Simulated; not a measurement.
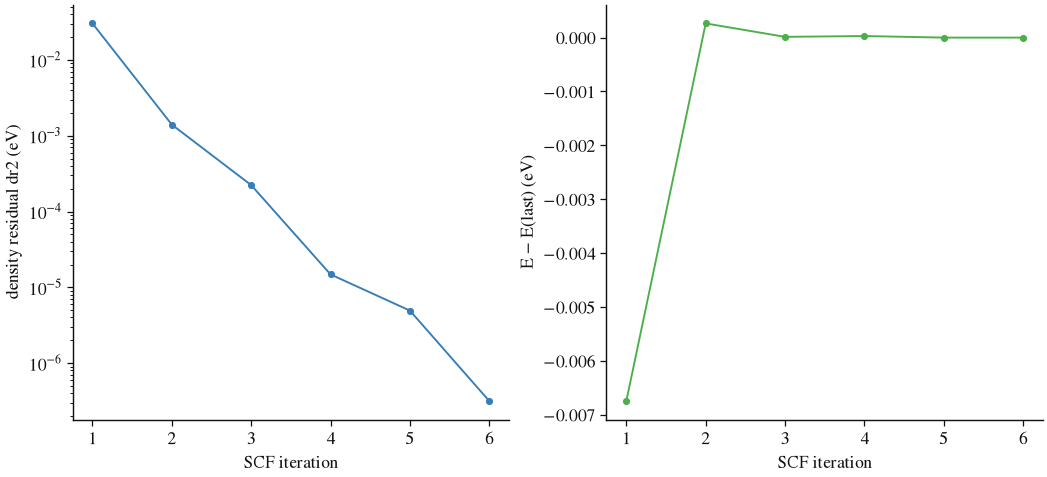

The plot shows the SCF iterations of a calculation: density residual dr2, Harris–Foulkes energy less its last value. The starting density is a sum of atomic densities corrected by a trained network.

RbSiPb (3 atoms in the cell), run with an electronic-structure code.

```
crystal:
  lattice:
    - [4.1010475208, 0.0, 0.0]
    - [0.0, 4.1010475208, 0.0]
    - [0.0, 0.0, 6.7251609627]
  atoms:
    - { symbol: Rb, position: [0.0, 0.0, 0.5] }
    - { symbol: Si, position: [0.0, 0.0, 0.0] }
    - { symbol: Pb, position: [0.5, 0.5, 0.0] }
  symmetry: { detect: false }
basis:
  ecutwfc: 420
kpoints:
  mp_grid: { grid: [12, 12, 8] }
hamiltonian:
  xc: pbe
scf:
  occupations: { method: gaussian, width: 0.1 }
  algorithm: density_mixing
output:
  forces: true
  eigenvalues: true
  stress: true
```

Run as:
```bash
dft run input.yaml --threads 1 --pin off --max-ram 2560MiB --backend cpu --events-out ev --progress --plain --runs-dir out
```

How did this run end?

It was still iterating, at step 6, when the time limit ended it. The residual is still falling at the last step (down to 3 × 10⁻⁷).

Cost: the run behind this (3 atoms in its input) was stopped at its time limit after 94 s of wall time on one thread of AMD EPYC 7R13 (Zen 3), with a peak memory of 1.2 GiB. The host was shared, and the program was a development build.
